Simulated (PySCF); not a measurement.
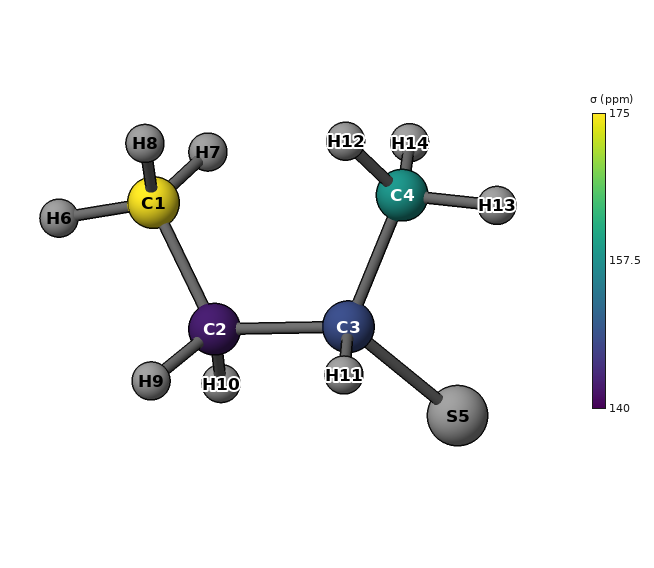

Atoms are coloured by their isotropic NMR shieldings (C only, the others grey). State: charge −1, singlet. Geometry: an image of a reaction path computed with GFN2-xTB, not a minimum. Properties computed with GIAO PBE0/pcSseg-1 NMR shielding, non-relativistic, gas phase (PySCF 2.14.0).

> Which C atom is the most shielded (lowest chemical shift)?

C1 (174.9 ppm).

> Which C atom is the least shielded (highest chemical shift)?

C2 (142.9 ppm).

> How wide is the range of C shifts?

32.0 ppm.

Give the isotropic NMR shieldings of the C atoms atom by atom.

| atom | σ (ppm) |
| --- | --- |
| C1 | 174.9 |
| C2 | 142.9 |
| C3 | 148.5 |
| C4 | 158.4 |

Time and hardware: the PBE0/pcSseg-1 NMR shielding run behind this (14 atoms in its input) took 21 s (wall time) on one thread of Arm Neoverse N1, with a peak memory of 0.72 GiB. The host was shared with other jobs, which can slow a run.
